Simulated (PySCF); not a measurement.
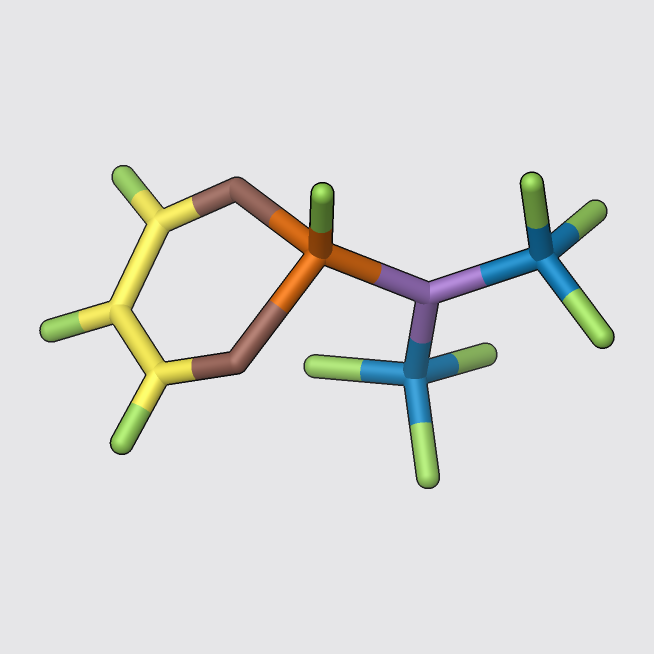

Rendered structure (stick style). Colours: silicon blue, nitrogen purple, gallium orange, oxygen brown, carbon yellow, hydrogen green.

The computed structure is the end point of a PBE0-D3(BJ)/def2-SVP optimisation. No frequency run is at hand to confirm it as a minimum.

Identify the structure.

It has 19 atoms: 3 carbon, 10 hydrogen, 1 gallium, 1 nitrogen, 2 oxygen and 2 silicon (C₃H₁₀GaNO₂Si₂). Its SMILES string is `[SiH3][N]([SiH3])[Ga@@H-]1[O]C=CC=[O+]1`. Among its groups: alkene, Si–H bond, Si–N bond. This geometry has C1 symmetry. Coordination, clear cases only: 2 Si tetrahedral; 1 N trigonal planar; 2 O bent; 3 C trigonal planar.

The PBE0-D3(BJ)/def2-SVP geometry optimisation behind this (19 atoms in its input) took 5.5 min of wall time on one thread of Arm Neoverse V1, with a peak memory of 1.1 GiB. The host was shared with other jobs.
